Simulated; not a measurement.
# Geometry relaxation of C2H9FSi (part 1 of 2)

- system: C2H9FSi
- method: RKS LDA/def2-mTZVP

The input holds or restrains some coordinates. It belongs to a series of runs on one base structure; here: pulled along the bonds that form and break, towards end A. Figures and captions count atoms from 1; the log counts them from 0 in places.

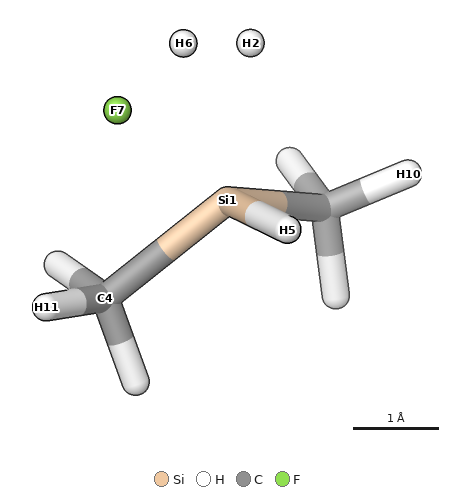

Figure 1. The starting structure (stick view, seen at a tilt; atoms are numbered from 1 in the order of the input).

Input:
```yaml
crystal:
  periodic: [false, false, false]
  atoms:
    - { symbol: Si, position_ang: [0.202, 0.2675, 0.397] }
    - { symbol: H, position_ang: [1.8839, -0.5118, 0.6896] }
    - { symbol: C, position_ang: [-0.5785, -1.4664, 0.5852] }
    - { symbol: C, position_ang: [-0.7064, 1.0029, -1.1024] }
    - { symbol: H, position_ang: [0.1015, 1.0386, 1.6229] }
    - { symbol: H, position_ang: [2.2172, 0.3273, 0.3095] }
    - { symbol: F, position_ang: [1.7891, 1.3724, -0.1234] }
    - { symbol: H, position_ang: [-0.2282, -2.1485, -0.1844] }
    - { symbol: H, position_ang: [-1.6595, -1.4195, 0.5052] }
    - { symbol: H, position_ang: [-0.3393, -1.9137, 1.544] }
    - { symbol: H, position_ang: [-0.418, 2.0347, -1.2743] }
    - { symbol: H, position_ang: [-0.4805, 0.4453, -2.0078] }
    - { symbol: H, position_ang: [-1.7831, 0.9712, -0.9613] }
basis:
  gaussian: { orbitals: def2-mTZVP }
hamiltonian:
  xc: lda
relax:
  f_tol: 0.15
  max_steps: 25
  restrain:
    - { distance: [0, 6], at: 2.98, k: 30.0 }
    - { distance: [5, 1], at: 1.92, k: 30.0 }
    - { distance: [0, 1], at: 1.42, k: 30.0 }
    - { distance: [5, 6], at: 0.88, k: 30.0 }
output:
  orbitals: {}
```

Hardware: 2 threads of AMD EPYC (Zen 4), 16 GiB of memory available, shared host.

Command:
```bash
dft run input.yaml --threads 2 --pin off --max-ram 3072MiB --backend cpu --events-out ev --progress --plain --runs-dir out
```

Output:
```
The last accepted step is kept in [file] (removed where the run ends without a failure and the disk answers)
Engine: dft, x86_64-unknown-linux-gnu
Functional definition: SPW92
  exchange = slater_x
  correlation = pw_c
1121 factors; their error is unknown
mean field evaluation 1: about -12727.7867 eV, gradient 9.1e1 eV
mean field evaluation 2: about -12698.2448 eV, gradient 1.3e2 eV
mean field evaluation 4: about -12744.7943 eV, gradient 1.9e1 eV
mean field evaluation 8: about -12745.3666 eV, gradient 3.6e-1 eV
mean field evaluation 16: about -12745.3137 eV, gradient 2.3e-4 eV
mean field -12745.31370072 eV, -468.3816394176 hartree, gradient 1.3e-5 eV, S^2 0.000000; 0 other end points of the search recorded, 0 dependent functions left out
the calculation of the forces begins
reference -12745.31374260 eV, -468.3816409566 hartree; 22, 22 occupied and 84, 84 virtual orbitals, 1121 factors
relax step   1: F+E_penalty+E_count = -12745.31370072 eV  Δ(F+E_penalty+E_count) = +0.000e0 eV  max|allowed force component| = 1.129e0 eV/Å  E_restraint = 32.34984799 eV  max|allowed force component, restraints' pulls added| = 3.263e1 eV/Å  Δτ_max = 0.0000 Å  (29 SCF iters, accepted)
  distance Si 0 - F 6 = 2.0026 Å
  distance H 5 - H 1 = 0.9796 Å
  distance Si 0 - H 1 = 1.8766 Å
  distance H 5 - F 6 = 1.2095 Å
these checks for a lower state are left out or cut short: starts, cluster_reference, orbital_swaps, neighbouring_geometries, increment
1121 factors; their error is unknown
mean field -12745.43474299 eV, -468.3860876390 hartree, gradient 1.1e-5 eV, S^2 0.000000; 0 other end points of the search recorded, 0 dependent functions left out
the calculation of the forces begins
reference -12745.43478425 eV, -468.3860891553 hartree; 22, 22 occupied and 84, 84 virtual orbitals, 1121 factors
relax step   2: F+E_penalty+E_count = -12745.43474299 eV  Δ(F+E_penalty+E_count) = -1.210e-1 eV  max|allowed force component| = 1.456e0 eV/Å  E_restraint = 15.32000773 eV  max|allowed force component, restraints' pulls added| = 2.178e1 eV/Å  Δτ_max = 0.1949 Å  (35 SCF iters, accepted)
  distance Si 0 - F 6 = 2.2680 Å
  distance H 5 - H 1 = 1.3258 Å
  distance Si 0 - H 1 = 1.7642 Å
  distance H 5 - F 6 = 1.0867 Å
these checks for a lower state are left out or cut short: starts, cluster_reference, orbital_swaps, neighbouring_geometries, increment
1121 factors; their error is unknown
mean field evaluation 32: about -12745.4200 eV, gradient 2.5e-4 eV
mean field -12745.41995385 eV, -468.3855441479 hartree, gradient 8.2e-6 eV, S^2 0.000000; 0 other end points of the search recorded, 0 dependent functions left out
the calculation of the forces begins
reference -12745.41999463 eV, -468.3855456465 hartree; 22, 22 occupied and 84, 84 virtual orbitals, 1121 factors
relax step   3: F+E_penalty+E_count = -12745.41995385 eV  Δ(F+E_penalty+E_count) = +1.479e-2 eV  max|allowed force component| = 3.854e0 eV/Å  E_restraint = 4.46959641 eV  max|allowed force component, restraints' pulls added| = 1.036e1 eV/Å  Δτ_max = 0.1946 Å  (36 SCF iters, accepted)
  distance Si 0 - F 6 = 2.5644 Å
  distance H 5 - H 1 = 1.6362 Å
  distance Si 0 - H 1 = 1.6194 Å
  distance H 5 - F 6 = 0.9506 Å
these checks for a lower state are left out or cut short: starts, cluster_reference, orbital_swaps, neighbouring_geometries, increment
1121 factors; their error is unknown
mean field -12745.43896130 eV, -468.3862426588 hartree, gradient 9.6e-6 eV, S^2 0.000000; 0 other end points of the search recorded, 0 dependent functions left out
the calculation of the forces begins
reference -12745.43900228 eV, -468.3862441649 hartree; 22, 22 occupied and 84, 84 virtual orbitals, 1121 factors
relax step   4: F+E_penalty+E_count = -12745.43896130 eV  Δ(F+E_penalty+E_count) = -1.901e-2 eV  max|allowed force component| = 4.001e0 eV/Å  E_restraint = 0.63997873 eV  max|allowed force component, restraints' pulls added| = 4.530e0 eV/Å  Δτ_max = 0.1952 Å  (29 SCF iters, accepted)
  distance Si 0 - F 6 = 2.8075 Å
  distance H 5 - H 1 = 1.8365 Å
  distance Si 0 - H 1 = 1.4918 Å
  distance H 5 - F 6 = 0.9079 Å
these checks for a lower state are left out or cut short: starts, cluster_reference, orbital_swaps, neighbouring_geometries, increment
1121 factors; their error is unknown
mean field -12746.04336703 eV, -468.4084541599 hartree, gradient 2.2e-5 eV, S^2 0.000000; 0 other end points of the search recorded, 0 dependent functions left out
the calculation of the forces begins
reference -12746.04340826 eV, -468.4084556752 hartree; 22, 22 occupied and 84, 84 virtual orbitals, 1121 factors
relax step   5: F+E_penalty+E_count = -12746.04336703 eV  Δ(F+E_penalty+E_count) = -6.044e-1 eV  max|allowed force component| = 2.131e0 eV/Å  E_restraint = 0.04742056 eV  max|allowed force component, restraints' pulls added| = 1.524e0 eV/Å  Δτ_max = 0.1948 Å  (28 SCF iters, accepted)
  distance Si 0 - F 6 = 2.9759 Å
  distance H 5 - H 1 = 1.9101 Å
  distance Si 0 - H 1 = 1.4666 Å
  distance H 5 - F 6 = 0.9096 Å
these checks for a lower state are left out or cut short: starts, cluster_reference, orbital_swaps, neighbouring_geometries, increment
1121 factors; their error is unknown
mean field -12746.30292087 eV, -468.4179925876 hartree, gradient 8.2e-6 eV, S^2 0.000000; 0 other end points of the search recorded, 0 dependent functions left out
the calculation of the forces begins
reference -12746.30296213 eV, -468.4179941037 hartree; 22, 22 occupied and 84, 84 virtual orbitals, 1121 factors
relax step   6: F+E_penalty+E_count = -12746.30292087 eV  Δ(F+E_penalty+E_count) = -2.596e-1 eV  max|allowed force component| = 1.330e0 eV/Å  E_restraint = 0.05274285 eV  max|allowed force component, restraints' pulls added| = 8.885e-1 eV/Å  Δτ_max = 0.1998 Å  (28 SCF iters, accepted)
  distance Si 0 - F 6 = 2.9809 Å
  distance H 5 - H 1 = 1.9122 Å
  distance Si 0 - H 1 = 1.4601 Å
  distance H 5 - F 6 = 0.9230 Å
these checks for a lower state are left out or cut short: starts, cluster_reference, orbital_swaps, neighbouring_geometries, increment
1121 factors; their error is unknown
mean field -12746.42846778 eV, -468.4226063513 hartree, gradient 1.7e-5 eV, S^2 0.000000; 0 other end points of the search recorded, 0 dependent functions left out
the calculation of the forces begins
reference -12746.42850928 eV, -468.4226078765 hartree; 22, 22 occupied and 84, 84 virtual orbitals, 1121 factors
relax step   7: F+E_penalty+E_count = -12746.42846778 eV  Δ(F+E_penalty+E_count) = -1.255e-1 eV  max|allowed force component| = 1.192e0 eV/Å  E_restraint = 0.05024071 eV  max|allowed force component, restraints' pulls added| = 2.814e-1 eV/Å  Δτ_max = 0.1999 Å  (27 SCF iters, accepted)
  distance Si 0 - F 6 = 2.9911 Å
  distance H 5 - H 1 = 1.9156 Å
  distance Si 0 - H 1 = 1.4546 Å
  distance H 5 - F 6 = 0.9248 Å
these checks for a lower state are left out or cut short: starts, cluster_reference, orbital_swaps, neighbouring_geometries, increment
1121 factors; their error is unknown
mean field evaluation 64: about -12746.3906 eV, gradient 5.4e0 eV
mean field -12746.44970700 eV, -468.4233868783 hartree, gradient 1.7e-5 eV, S^2 0.000000; 0 other end points of the search recorded, 0 dependent functions left out
the calculation of the forces begins
reference -12746.44974856 eV, -468.4233884056 hartree; 22, 22 occupied and 84, 84 virtual orbitals, 1121 factors
relax step   8: F+E_penalty+E_count = -12746.44970700 eV  Δ(F+E_penalty+E_count) = -2.124e-2 eV  max|allowed force component| = 1.392e0 eV/Å  E_restraint = 0.04491324 eV  max|allowed force component, restraints' pulls added| = 1.084e-1 eV/Å  Δτ_max = 0.1617 Å  (27 SCF iters, accepted)
  distance Si 0 - F 6 = 2.9856 Å
  distance H 5 - H 1 = 1.9161 Å
  distance Si 0 - H 1 = 1.4546 Å
  distance H 5 - F 6 = 0.9218 Å
1121 factors; their error is unknown
mean field evaluation 96: about -12746.4497 eV, gradient 1.9e-5 eV
```

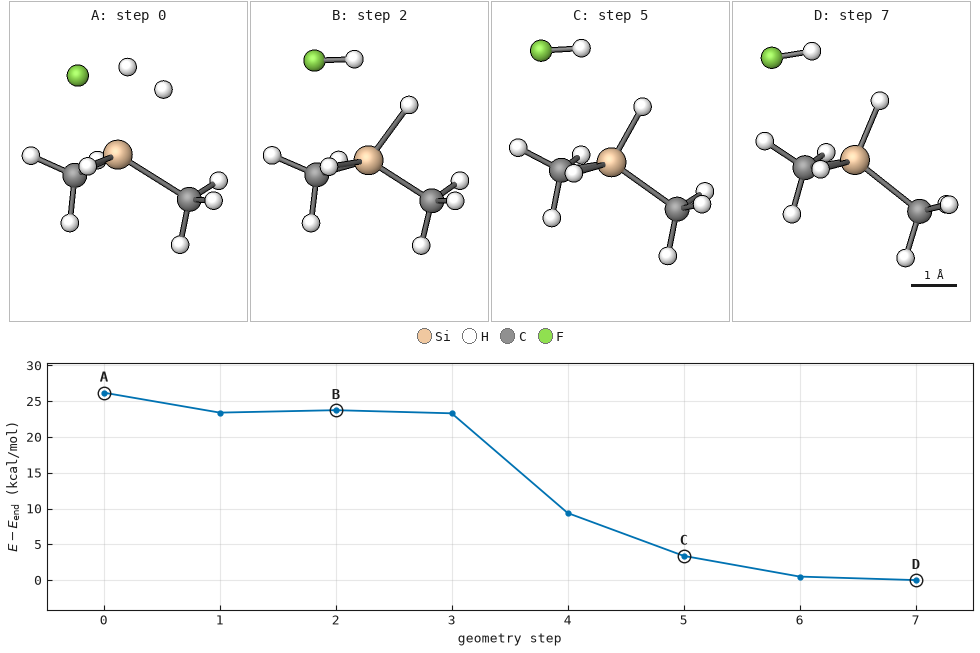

Figure 2. Frames of the restrained relaxation (ball-and-stick view, seen at a tilt) above the curves, on which the letters mark them (the first geometry is step 0 here and step 1 in the log).

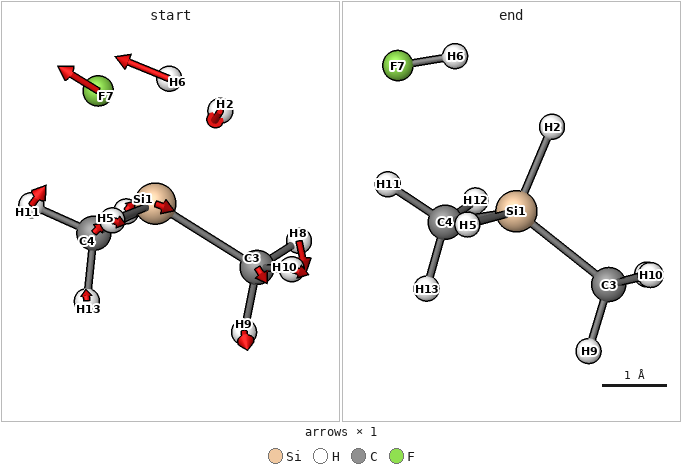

Figure 3. Before (left) and after (right) the restrained relaxation, at one scale (ball-and-stick view, seen at a tilt). The red arrows give the displacements, at true length. After 7 geometry steps the energy has fallen by 26.2 kcal/mol. The largest force component goes from 1.1 to 1.4 eV/Å. The largest move after the best rigid fit is that of H6, 0.95 Å. Largest moves by element: H 0.95 Å, F 0.81 Å, Si 0.35 Å, C 0.32 Å. Among the contacts that change: Si1–H2 1.877 → 1.455 Å, H6–F7 1.210 → 0.922 Å, Si1–H5 1.452 → 1.501 Å, Si1–C3 1.911 → 1.867 Å. New bonds form: H6–F7 (1.21 → 0.92 Å), Si1–H2 (1.88 → 1.45 Å). Among the angles that change: C3–Si1–C4 103.5° → 113.1°, C4–Si1–H5 115.3° → 109.8°. (Atoms are counted from 1 in the order of the input.)

```
mean field -12746.44970700 eV, -468.4233868783 hartree, gradient 1.8e-5 eV, S^2 0.000000; 1 other end points of the search recorded, 0 dependent functions left out
the calculation of the forces begins
reference -12746.44974856 eV, -468.4233884056 hartree; 22, 22 occupied and 84, 84 virtual orbitals, 1121 factors
Total energy: -12746.44974856 eV, -468.4233884056 hartree
Atom 0 at     0.120152    -0.067216     0.389335 Å, force    -1.100187     0.178302     0.263334 eV/Å
Atom 1 at     1.507188    -0.465787     0.206978 Å, force     1.115555    -0.148428    -0.188547 eV/Å
Atom 2 at    -0.819354    -1.647827     0.714572 Å, force     0.000775    -0.004897     0.039500 eV/Å
Atom 3 at    -0.507488     0.863875    -1.091609 Å, force     0.052450    -0.045334    -0.071510 eV/Å
Atom 4 at     0.079573     0.817333     1.601098 Å, force     0.002582    -0.042207     0.004147 eV/Å
Atom 5 at     2.437908     1.203748     0.073900 Å, force     0.318288    -1.387721     0.191604 eV/Å
Atom 6 at     2.155795     2.073157    -0.045455 Å, force    -0.304659     1.391871    -0.198477 eV/Å
Atom 7 at    -0.774725    -2.330668    -0.149153 Å, force    -0.015796     0.015334    -0.023692 eV/Å
Atom 8 at    -1.881025    -1.450056     0.933093 Å, force    -0.013066    -0.000835    -0.018244 eV/Å
Atom 9 at    -0.402584    -2.189866     1.579667 Å, force    -0.004008     0.027309    -0.008737 eV/Å
Atom 10 at    -0.016001     1.845947    -1.157597 Å, force     0.009564     0.020615     0.018529 eV/Å
Atom 11 at    -0.304042     0.326202    -2.031765 Å, force    -0.033234    -0.022525    -0.002245 eV/Å
Atom 12 at    -1.595197     1.021157    -1.023264 Å, force    -0.028264     0.018518    -0.005661 eV/Å
Dipole moment:    -0.077217    -0.388594    -0.050543 e Å
```

Timing: the LDA/def2-mTZVP relaxation behind this (13 atoms in its input) took 8 s on 2 threads of AMD EPYC 9R14 (Zen 4). The machine was shared, so the time is rough. The program was a development build.
